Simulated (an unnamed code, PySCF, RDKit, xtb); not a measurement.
# Which structure has the formula CH6N+?, part 2 of 2

Only the formula CH6N+ is given (charge +1). Aim: find the structure of lowest free energy at 298.15 K, then its properties.

xtb, the unnamed code and PySCF; isolated molecules. The steps go on from the part before.

## Step 12: Frequencies after a tight-binding relaxation (GFN2-xTB)

The input, start.xyz:

```xyz
8
c600a
C     -1.570588     0.110985     0.761484
N     -2.684464    -0.906312     0.921930
H     -0.868330    -0.267709     0.018942
H     -1.081110     0.234690     1.727429
H     -2.012941     1.050390     0.430148
H     -3.379710    -0.599301     1.614631
H     -2.322600    -1.816701     1.234504
H     -3.183407    -1.063106     0.036535
```

On the command line:

```
$ xtb start.xyz --gfn 2 --ohess tight --chrg 1
```

Log, shortened:

```text
* xtb version 6.7.1
[...]
          :  # basis functions                  14          :
[...]
          :  # electrons                        14          :
[...]
          :  Hamiltonian                  GFN2-xTB          :
[...]
          :  net charge                          1          :
          :  unpaired electrons                  0          :
[...]
   *** convergence criteria satisfied after 9 iterations ***
[...]
   *** GEOMETRY OPTIMIZATION CONVERGED AFTER 5 ITERATIONS ***
[...]
   *** convergence criteria satisfied after 3 iterations ***
[...]
         ::                     SUMMARY                     ::
         :::::::::::::::::::::::::::::::::::::::::::::::::::::
         :: total energy              -7.666304530342 Eh    ::
         :: gradient norm              0.000095197435 Eh/a0 ::
         :: HOMO-LUMO gap             11.112197990917 eV    ::
         ::.................................................::
         :: SCC energy                -7.775505974231 Eh    ::
         :: -> isotropic ES            0.119645053110 Eh    ::
         :: -> anisotropic ES         -0.012200137400 Eh    ::
         :: -> anisotropic XC          0.007636250321 Eh    ::
         :: -> dispersion             -0.001378002514 Eh    ::
         :: repulsion energy           0.109201443889 Eh    ::
         :: add. restraining           0.000000000000 Eh    ::
         :: total charge               1.000000000000 e     ::
         :::::::::::::::::::::::::::::::::::::::::::::::::::::
[...]
         7        2.0000           -0.6852865             -18.6476 (HOMO)
         8                         -0.2769208              -7.5354 (LUMO)
[...]
     #   Z          covCN         q      C6AA      α(0)
     1   6 C        3.679    -0.101    22.671     6.820
     2   7 N        3.482    -0.110    23.390     7.183
     3   1 H        0.925     0.127     1.561     1.954
     4   1 H        0.925     0.127     1.561     1.954
     5   1 H        0.925     0.127     1.561     1.954
     6   1 H        0.859     0.277     0.786     1.389
     7   1 H        0.859     0.277     0.786     1.389
     8   1 H        0.859     0.277     0.786     1.389
[...]
          | TOTAL ENERGY               -7.666304530342 Eh   |
          | TOTAL ENTHALPY             -7.586893792975 Eh   |
          | TOTAL FREE ENERGY          -7.613442142963 Eh   |
          | GRADIENT NORM               0.000095201888 Eh/α |
[...]
```

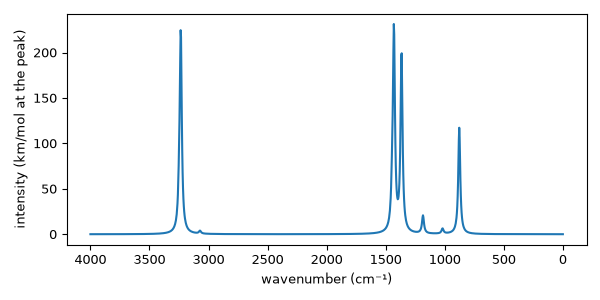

Harmonic infrared spectrum, unscaled, lines broadened by 10 cm⁻¹.

## Step 13: Electronic excitations (TD-CAM-B3LYP/def2-SVPD)

An in-house driver calls PySCF's response routines at TD-CAM-B3LYP/def2-SVPD; it has no typed input.

Log:

```text
coarse grid: 5872 points
cycle   1  E = -96.0625465423  dE =  2.918e-01  |g| = 2.408e-01  |ddm| = 3.073e+00
cycle   2  E = -96.0739097672  dE = -1.136e-02  |g| = 2.054e-01  |ddm| = 4.599e-01
cycle   3  E = -96.0822924091  dE = -8.383e-03  |g| = 3.141e-02  |ddm| = 1.791e-01
cycle   4  E = -96.0824905924  dE = -1.982e-04  |g| = 4.224e-03  |ddm| = 5.871e-02
cycle   5  E = -96.0824945676  dE = -3.975e-06  |g| = 1.900e-03  |ddm| = 1.134e-02
final grid: 54432 points
cycle   6  E = -96.0943500400  dE = -1.929e-05  |g| = 4.133e-03  |ddm| = 2.571e-02
cycle   7  E = -96.0943514273  dE = -1.387e-06  |g| = 3.469e-03  |ddm| = 9.034e-03
cycle   8  E = -96.0943542516  dE = -2.824e-06  |g| = 1.747e-04  |ddm| = 3.757e-03
cycle   9  E = -96.0943542562  dE = -4.606e-09  |g| = 1.212e-04  |ddm| = 2.632e-04
cycle  10  E = -96.0943542592  dE = -3.057e-09  |g| = 1.403e-05  |ddm| = 1.063e-04
cycle  11  E = -96.0943542593  dE = -5.389e-11  |g| = 1.685e-06  |ddm| = 2.099e-05
converged SCF energy = -96.0943542593

Static polarisability (au): isotropic 20.125, principal 19.155 19.155 22.064

Singlet excitations
state   eV       nm        f      main configurations
  1  10.7310    115.5   0.00587   H-1->L 0.86, H->L 0.11
  2  10.7311    115.5   0.00587   H->L 0.86, H-1->L 0.11
  3  12.3687    100.2   0.06952   H-1->L+1 0.63, H->L+1 0.27
  4  12.3688    100.2   0.06952   H->L+1 0.63, H-1->L+1 0.27
  5  12.7056     97.6   0.00000   H->L+2 0.45, H-1->L+3 0.45
  6  12.7857     97.0   0.00967   H-2->L 0.75, H-1->L+2 0.10, H->L+3 0.10
  7  12.8017     96.8   0.01228   H->L+3 0.34, H-1->L+2 0.34, H-1->L+3 0.15
  8  12.8017     96.8   0.01227   H->L+2 0.34, H-1->L+3 0.34, H->L+3 0.15

Triplet excitations (Tamm-Dancoff, eV): 10.4105 10.4106 11.6639
```

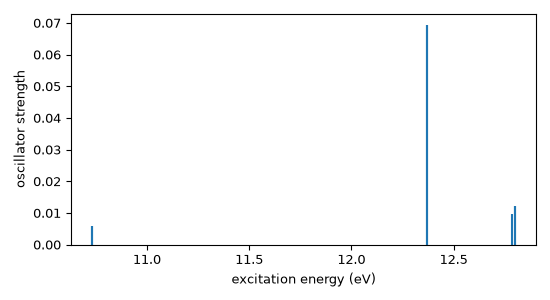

Vertical excitations as sticks.

The roots found:

| excited state | energy (eV) | strength |
| --- | --- | --- |
| 1 | 10.731 | 0.0059 |
| 2 | 10.731 | 0.0059 |
| 3 | 12.369 | 0.0695 |
| 4 | 12.369 | 0.0695 |
| 5 | 12.706 | 0.0000 |
| 6 | 12.786 | 0.0097 |
| 7 | 12.802 | 0.0123 |
| 8 | 12.802 | 0.0123 |

## Step 14: NMR shieldings (GIAO PBE0/pcSseg-1)

An in-house driver calls PySCF's response routines at GIAO PBE0/pcSseg-1; it has no typed input.

Log:

```text
coarse grid: 5872 points
cycle   1  E = -96.0616632026  dE =  2.612e-01  |g| = 2.063e-01  |ddm| = 2.069e+00
cycle   2  E = -96.0669708393  dE = -5.308e-03  |g| = 1.991e-01  |ddm| = 3.768e-01
cycle   3  E = -96.0750644371  dE = -8.094e-03  |g| = 3.796e-02  |ddm| = 1.188e-01
cycle   4  E = -96.0753210594  dE = -2.566e-04  |g| = 4.865e-03  |ddm| = 2.035e-02
cycle   5  E = -96.0753252736  dE = -4.214e-06  |g| = 2.284e-03  |ddm| = 4.586e-03
final grid: 54432 points
cycle   6  E = -96.0825410010  dE = -1.730e-05  |g| = 4.303e-03  |ddm| = 1.052e-02
cycle   7  E = -96.0825401023  dE =  8.986e-07  |g| = 4.872e-03  |ddm| = 4.876e-03
cycle   8  E = -96.0825450735  dE = -4.971e-06  |g| = 3.395e-04  |ddm| = 2.582e-03
cycle   9  E = -96.0825450943  dE = -2.081e-08  |g| = 1.310e-04  |ddm| = 2.497e-04
cycle  10  E = -96.0825450979  dE = -3.619e-09  |g| = 1.806e-05  |ddm| = 7.659e-05
cycle  11  E = -96.0825450980  dE = -6.992e-11  |g| = 6.839e-07  |ddm| = 1.054e-05
converged SCF energy = -96.0825450980

GIAO shielding tensors (ppm)
atom      isotropic    diamagn.    paramagn.     s11        s22        s33       span
  0 C      149.892     253.395    -103.504    131.367    131.368    186.940     55.573
  1 N      220.872     313.753     -92.881    219.596    219.598    223.421      3.824
  2 H       27.802      32.728      -4.925     23.796     25.668     33.942     10.146
  3 H       27.802      30.719      -2.917     23.796     25.668     33.942     10.146
  4 H       27.802      30.046      -2.244     23.796     25.668     33.942     10.146
  5 H       26.768      21.639       5.129     20.341     22.688     37.276     16.934
  6 H       26.768      26.685       0.083     20.341     22.688     37.276     16.934
  7 H       26.768      25.418       1.350     20.341     22.688     37.276     16.934
```

Isotropic shieldings, averaged over atoms that the bond graph makes equivalent (absolute, not shifts):

```csv
atoms,shielding (ppm)
C1,149.9
N2,220.9
"H3, H4, H5",27.80
"H6, H7, H8",26.77
```

## Step 15: One electron fewer at the same geometry (PBE0/def2-TZVPD)

The input, input.yaml:

```yaml
crystal:
  periodic: [false, false, false]
  atoms:
    - {symbol: C, position_ang: [-1.570588, 0.110985, 0.761484]}
    - {symbol: "N", position_ang: [-2.684464, -0.906312, 0.921930]}
    - {symbol: H, position_ang: [-0.868330, -0.267709, 0.018942]}
    - {symbol: H, position_ang: [-1.081110, 0.234690, 1.727429]}
    - {symbol: H, position_ang: [-2.012941, 1.050390, 0.430148]}
    - {symbol: H, position_ang: [-3.379710, -0.599301, 1.614631]}
    - {symbol: H, position_ang: [-2.322600, -1.816701, 1.234504]}
    - {symbol: H, position_ang: [-3.183407, -1.063106, 0.036535]}
basis:
  gaussian:
    orbitals: def2-TZVPD
total_charge: 2
magnetization:
  spin_polarized: true
  initial_magnetization: 1
hamiltonian:
  xc: {name: PBE0}
```

On the command line:

```
$ dft run input.yaml --threads 1 --pin off --max-ram 2610MiB --events-out events.jsonl --progress --plain --runs-dir runs
```

Log:

```text
Warning: RAYON_NUM_THREADS=1 ignored (pool sized by the plan → 1); use --threads N
Functional definition: PBE0
  name "PBE0"
  parameter a = 0.25
  parameter kappa = 0.804
  parameter beta = 0.06672455060314922
  exchange = (1 - a)*pbe_x(kappa = kappa, mu = beta*pi^2/3) + a*exact_x
  correlation = pbe_c(beta = beta)
659 factors; their error is unknown
mean field evaluation 1: about -2579.0807 eV, gradient 6.7e1 eV
mean field evaluation 2: about -2566.4811 eV, gradient 7.6e1 eV
mean field evaluation 4: about -2595.3578 eV, gradient 6.8e0 eV
mean field evaluation 8: about -2595.5640 eV, gradient 9.6e-2 eV
mean field evaluation 16: about -2595.5497 eV, gradient 6.5e-2 eV
mean field evaluation 32: about -2595.3913 eV, gradient 5.0e0 eV
mean field -2595.55811777 eV, -95.3850014956 hartree, gradient 6.8e-6 eV, S^2 0.753894; 2 other end points of the search recorded, 0 dependent functions left out
reference -2595.55813926 eV, -95.3850022851 hartree; 9, 8 occupied and 119, 120 virtual orbitals, 659 factors
Total energy: -2595.55813926 eV, -95.3850022851 hartree
```

It took 13 s on 1 thread of Intel Xeon Platinum 8259CL at 2.50GHz (Skylake/Cascade Lake), shared host.

Difference from the parent: 20.40 eV.

## Step 16: One electron more at the same geometry (PBE0/def2-TZVPD)

Changes to input.yaml since step 15:

```diff
@@ -14,3 +14,2 @@
     orbitals: def2-TZVPD
-total_charge: 2
 magnetization:
@@ -20 +19,3 @@
   xc: {name: PBE0}
+scf:
+  lower_state_search: off
```

On the command line:

```
$ dft run input.yaml --threads 1 --pin off --max-ram 2610MiB --events-out events.jsonl --progress --plain --runs-dir runs
```

Log, shortened:

```text
Warning: RAYON_NUM_THREADS=1 ignored (pool sized by the plan → 1); use --threads N
Functional definition: PBE0
  name "PBE0"
[...]
659 factors; their error is unknown
[...]
mean field -2619.94157259 eV, -96.2810769326 hartree, gradient 2.5e-6 eV, S^2 0.750489; 0 other end points of the search recorded, 0 dependent functions left out
reference -2619.94160938 eV, -96.2810782846 hartree; 10, 9 occupied and 118, 119 virtual orbitals, 659 factors
Total energy: -2619.94160938 eV, -96.2810782846 hartree
Checks for a lower state left out: stability, starts, cluster_reference, orbital_swaps, neighbouring_geometries, increment
```

Run time: 2.8 s. Hardware: 1 thread of Intel Xeon Platinum 8259CL at 2.50GHz (Skylake/Cascade Lake), shared host.

Parent less the species with the added electron: 3.98 eV.

## Step 17: The triplet at the same geometry (PBE0/def2-TZVPD)

Changes to input.yaml since step 16:

```diff
@@ -4,3 +4,3 @@
     - {symbol: C, position_ang: [-1.570588, 0.110985, 0.761484]}
-    - {symbol: "N", position_ang: [-2.684464, -0.906312, 0.921930]}
+    - {symbol: N, position_ang: [-2.684464, -0.906312, 0.921930]}
     - {symbol: H, position_ang: [-0.868330, -0.267709, 0.018942]}
@@ -14,8 +14,7 @@
     orbitals: def2-TZVPD
+total_charge: 1
 magnetization:
   spin_polarized: true
-  initial_magnetization: 1
+  initial_magnetization: 2
 hamiltonian:
-  xc: {name: PBE0}
-scf:
-  lower_state_search: off
+  xc: pbe0
```

On the command line:

```
$ dft run input.yaml --threads 1 --pin off --max-ram 2610MiB --events-out events.jsonl --progress --plain --runs-dir runs
```

Log:

```text
Warning: RAYON_NUM_THREADS=1 ignored (pool sized by the plan → 1); use --threads N
Functional definition: PBE0
  name "PBE0"
  parameter a = 0.25
  parameter kappa = 0.804
  parameter beta = 0.06672455060314922
  exchange = (1 - a)*pbe_x(kappa = kappa, mu = beta*pi^2/3) + a*exact_x
  correlation = pbe_c(beta = beta)
659 factors; their error is unknown
mean field evaluation 1: about -2588.8892 eV, gradient 6.3e1 eV
mean field evaluation 2: about -2565.3903 eV, gradient 8.8e1 eV
mean field evaluation 4: about -2604.7253 eV, gradient 1.1e1 eV
mean field evaluation 8: about -2605.4469 eV, gradient 1.5e-1 eV
mean field evaluation 16: about -2605.4318 eV, gradient 5.8e-2 eV
mean field evaluation 32: about -2605.4403 eV, gradient 1.0e-5 eV
mean field evaluation 64: about -2605.1903 eV, gradient 1.6e0 eV
mean field -2605.44026939 eV, -95.7481638693 hartree, gradient 2.5e-6 eV, S^2 2.003552; 8 other end points of the search recorded, 0 dependent functions left out
reference -2605.44031686 eV, -95.7481656138 hartree; 10, 8 occupied and 118, 120 virtual orbitals, 659 factors
Total energy: -2605.44031686 eV, -95.7481656138 hartree
```

Run time: 23 s. Hardware: 1 thread of Intel Xeon Platinum 8259CL at 2.50GHz (Skylake/Cascade Lake), shared host.

It lies 10.52 eV above the singlet.

## Step 18: Stability of the closed-shell solution (PBE0/def2-SVP)

The input, input.py:

```python
from pyscf import gto, dft

mol = gto.M(
    atom=[
    ('C', (-1.570588, 0.110985, 0.761484)),
    ('N', (-2.684464, -0.906312, 0.921930)),
    ('H', (-0.868330, -0.267709, 0.018942)),
    ('H', (-1.081110, 0.234690, 1.727429)),
    ('H', (-2.012941, 1.050390, 0.430148)),
    ('H', (-3.379710, -0.599301, 1.614631)),
    ('H', (-2.322600, -1.816701, 1.234504)),
    ('H', (-3.183407, -1.063106, 0.036535)),
],
    charge=1,
    basis='def2-svp',
    spin=0,
    max_memory=1860,
    verbose=3,
)

mf = dft.RKS(mol)
mf.xc = 'pbe0'
mf = mf.density_fit(auxbasis='def2-universal-jkfit')
mf.grids.level = 3
mf.max_cycle = 100
mf.kernel()
if not mf.converged:
    mf = mf.newton().run(mf.mo_coeff, mf.mo_occ)

e_tot = mf.e_tot
print('E(%s) = %.9f' % ('PBE0', e_tot))
mo_i, mo_e, stable_i, stable_e = mf.stability(internal=True, external=True, return_status=True)
print('stable: internal', stable_i, 'external', stable_e)
```

On the command line:

```
$ OMP_NUM_THREADS=1 python input.py
```

Log:

```text
converged SCF energy = -96.0279113603114
E(PBE0) = -96.027911360
<class 'pyscf.df.df_jk.DFRKS'> wavefunction is stable in the internal stability analysis
<class 'pyscf.df.df_jk.DFRKS'> wavefunction is stable in the real -> complex stability analysis
<class 'pyscf.df.df_jk.DFRKS'> wavefunction is stable in the RHF/RKS -> UHF/UKS stability analysis
stable: internal True external True
```

## Step 19: Results

This closing draws on all 2 parts.

```
                                               quantity                                                                  value
                                 lowest structure found                                                  C[NH3+], singlet, C3v
                                                 funnel  1 starts, 1 minima at GFN2-xTB, 2 screening runs, 2 relaxed, 1 ranked
harmonic wavenumbers, lowest and highest (B3LYP/6-31G*)                                                      295 and 3473 cm⁻¹
                    rotational constants, same geometry                                                     2.806, 0.6625 cm⁻¹
                          HOMO energy (PBE0/def2-TZVPD)                                                              -17.36 eV
                          LUMO energy (PBE0/def2-TZVPD)                                                               -5.51 eV
                        HOMO–LUMO gap (PBE0/def2-TZVPD)                                                               11.86 eV
             lowest excitation (TD-CAM-B3LYP/def2-SVPD)                                                   10.73 eV (f = 0.006)
    lowest triplet excitation, same level, Tamm-Dancoff                                                               10.41 eV
                             vertical ionisation energy                                                               20.40 eV
         vertical recombination energy (electron added)                                                                3.98 eV
                          vertical triplet less singlet                                                              +10.52 eV
```

What this shows: The lowest structure found is `C[NH3+]`. The search is not exhaustive (a finite list of starts, one conformer a finalist), so a lower isomer can't be ruled out. Patterns outside the rules of the enumeration were met only by chance.
